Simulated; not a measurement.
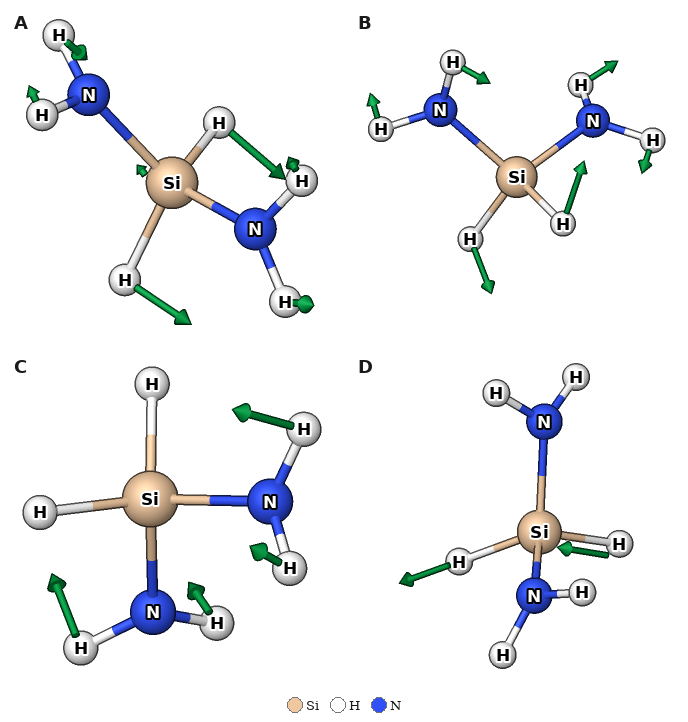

4 normal modes of one molecule or complex, as arrows. Harmonic vibrations computed with RKS PBE0-D4/def2-TZVP at a stationary point of the same level.

**Match the panels to the wavenumbers 334 cm⁻¹, 599 cm⁻¹, 981 cm⁻¹, 2173 cm⁻¹.**

A: 981 cm⁻¹
B: 599 cm⁻¹, angle bending
C: 334 cm⁻¹
D: 2173 cm⁻¹, out-of-phase stretching of 2 Si–H bonds

The PBE0-D4/def2-TZVP vibrational analysis behind this (9 atoms in its input) took 34 s (wall time) on 4 threads (processor not recorded). The program was a development build.
